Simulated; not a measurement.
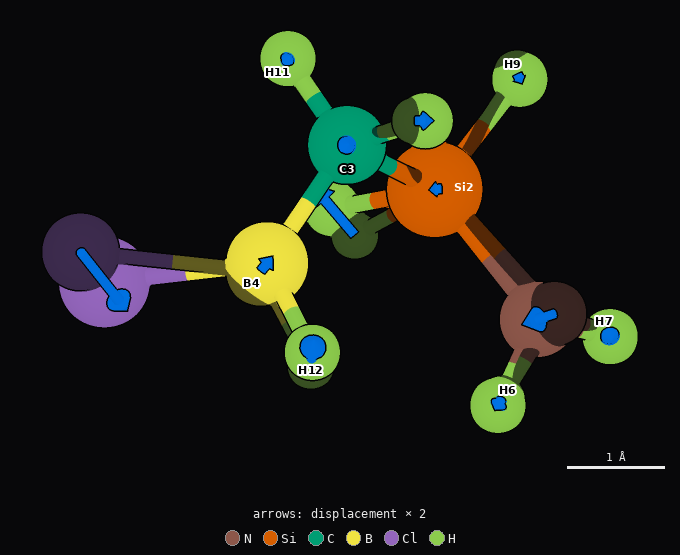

A relaxation of CH$_{7}$BClNSi (coarse preliminary run). The starting structure is drawn faded, the final one solid; blue arrows show the displacements, 2 times their true length. The two geometries are superimposed by the best rigid fit.

Style: ball-and-stick. Shown at a tilt.

The start comes from a force field.

Level of theory: RKS PBE-D4/def2-SVP. Settings: force threshold 0.03 eV/Å; at most 200 steps.

> Atoms of which element are displaced furthest, and by how much?

Chlorine: up to 0.61 Å, against 0.40 Å for hydrogen.

> Describe the change and its energy.

The Cl atom moves most after the best rigid fit: 0.61 Å. By element the largest moves are Cl 0.61 Å, H 0.40 Å, N 0.23 Å, B 0.11 Å, C 0.10 Å, Si 0.07 Å. Among the contacts that change: B–Cl 1.877 → 1.771 Å, B–C 1.647 → 1.541 Å, B–H 1.141 → 1.217 Å, H–N 1.092 → 1.024 Å. Among the angles between lasting bonds that change: Si–N–H 104.8° → 117.5°, Si–N–H 107.1° → 118.7°, H–N–H 101.4° → 109.5°. Among other motions, groups turn about B–C by about 25°. Over 12 accepted moves (14 points after the start) the energy falls by 0.640 eV. The largest force component goes from 3.5 to 0.015 eV/Å. The line search rejected the trial steps at points 5, 10 of the run, counted from 0.

Timing: the run behind this (12 atoms in its input) took 15 s on 4 threads of Intel Xeon Platinum 8488C. Command: `dft run in.yaml --threads 4 --pin off --events-out ev --progress --plain --max-ram 10444MiB`. The host was shared with other jobs. The program was a development build.
